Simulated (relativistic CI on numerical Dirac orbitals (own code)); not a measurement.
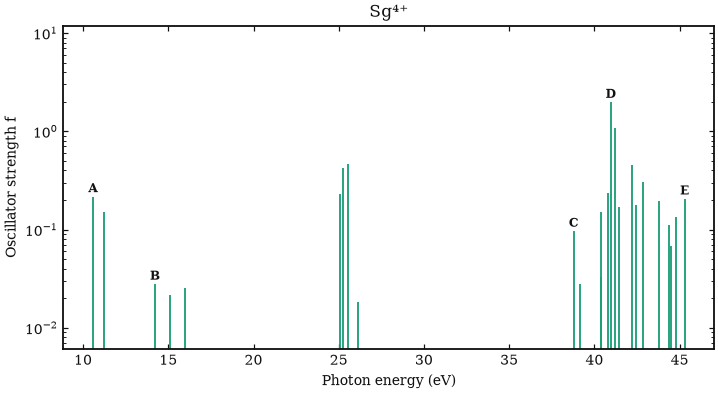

Absorption lines from the lowest level (oscillator strengths f) for Sg V (Sg⁴⁺). A: 6p⁶ 6d 7p [6d₃/₂ 7p₁/₂] J = 2 ← 6p⁶ 6d² [(6d₃/₂)²] J = 2, 10.58 eV, f = 0.22; B: 6p⁶ 7s 7p ³P°₁ ← 6p⁶ 6d² [(6d₃/₂)²] J = 2, 14.22 eV, f = 0.028; C: 6p⁵ 6d³ J = 3 (odd, mixed, level 158) ← 6p⁶ 6d² [(6d₃/₂)²] J = 2, 38.80 eV, f = 0.096; D: 6p⁵ 6d³ ³G°₃ ← 6p⁶ 6d² [(6d₃/₂)²] J = 2, 40.95 eV, f = 2.0; E: 6p⁵ 6d³ J = 1 (odd, mixed, level 200) ← 6p⁶ 6d² [(6d₃/₂)²] J = 2, 45.29 eV, f = 0.20. The strongest, D, lies in the extreme ultraviolet region.

## Sg⁴⁺: relativistic CI calculation

- system: Sg⁴⁺.
- method: Dirac-Coulomb-Breit CI, KLI orbitals optimised for each configuration, model QED (radiative potential, 1s self-energy scaled to tabulated hydrogen-like ionisation energies), P86 correlation energy added to each configuration (relativistic CI on numerical Dirac orbitals, in-house)

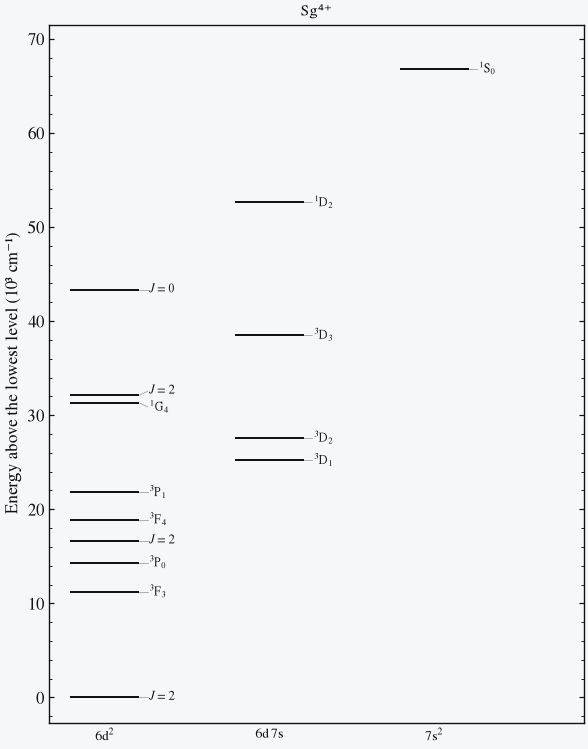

Level diagram of Sg V (Sg⁴⁺). The lowest level is 6d² [(6d₃/₂)²] J = 2. The first excited level, 6d² ³F₃, lies at 11,200 cm⁻¹. All levels drawn have even parity, so no electric dipole line joins them. The levels are in intermediate coupling, nearer jj (mean leading weight 75 % in LS and 79 % in jj).

```csv
Configuration,Level,E (cm⁻¹),Landé g,Lifetime (s; – stable or not computed)
6d²,[(6d₃/₂)²] J = 2,0,0.734,–
6d²,³F₃,"11,250",1.083,3.4×10⁻²
6d²,³P₀,"14,340",–,1.7×10⁰
6d²,[6d₃/₂ 6d₅/₂] J = 2,"16,620",1.068,5.7×10⁻²
6d²,³F₄,"18,910",1.194,1.4×10⁻¹
6d²,³P₁,"21,810",1.500,9.2×10⁻²
6d 7s,³D₁,"25,220",0.500,1.3×10⁻¹
6d 7s,³D₂,"27,590",1.253,1.1×10⁻¹
6d²,¹G₄,"31,300",1.056,2.1×10⁻²
6d²,[(6d₅/₂)²] J = 2,"32,120",1.258,2.4×10⁻²
6d 7s,³D₃,"38,520",1.334,3.5×10⁻²
6d²,[(6d₅/₂)²] J = 0,"43,300",–,1.3×10⁻²
6d 7s,¹D₂,"52,620",1.019,9.5×10⁻³
7s²,¹S₀,"66,840",–,5.4×10⁻³
```

Input and output of the run follow.

**Input**
```
atom Sg  Z=106  charge=4  electrons=102
nucleus A=269  rms_radius_fm=5.9666
hamiltonian dirac-coulomb  breit=on  qed=on  c_scale=1
orbitals kli  potential=per-configuration
slater_scale 1
correlation p86
mixing on
configurations
  [Rn] 5f14 6d2
  [Rn] 5f14 6d 7s
  [Rn] 5f14 7s2
  [Rn] 5f14 6d 7p
  [Rn] 5f14 6d 6f
  [Rn] 5f14 7s 7p
  [Rn] 5f14 6d 6g
  [Rn] 5f14 6d 7d
  [Rn] 5f14 6f2
  [Rn] 5f14 6d 8s
  [Rn] 5f14 6d 8p
  [Rn] 5f14 7s 8s
  [Rn] 5f14 7p2
  [Rn] 5f14 6f 7s
  [Xe] 4f14 5d10 5f14 6s2 6p5 6d3
  [Rn] 5f14 6d 8d
end
```

Launched within a batch (the task file carries these settings):
```bash
python <driver script> task.json out
```

The program writes its results to a structured record and prints no log; tables and figures of this report are taken from that record.

**Results in brief**

```
           quantity                      value
            outcome                  converged
       lowest level   6p⁶ 6d² [(6d₃/₂)²] J = 2
first excited level   6p⁶ 6d² ³F₃, 11,249 cm⁻¹
  ionisation energy                  47.386 eV
    levels computed                        256
     SCF iterations                        160
           hardware  1 CPU thread, shared host
          wall time                      2.8 s
```

**Notes**

To bear in mind: configurations can be misplaced by up to about 7 % of their energy; term splittings are 10 to 25 % too wide when unscaled; only a limited list of configurations is included, so lower levels can be missing; only lines among the lowest 200 of 256 levels are drawn, so those from 6p⁵ 6d³ are incomplete.
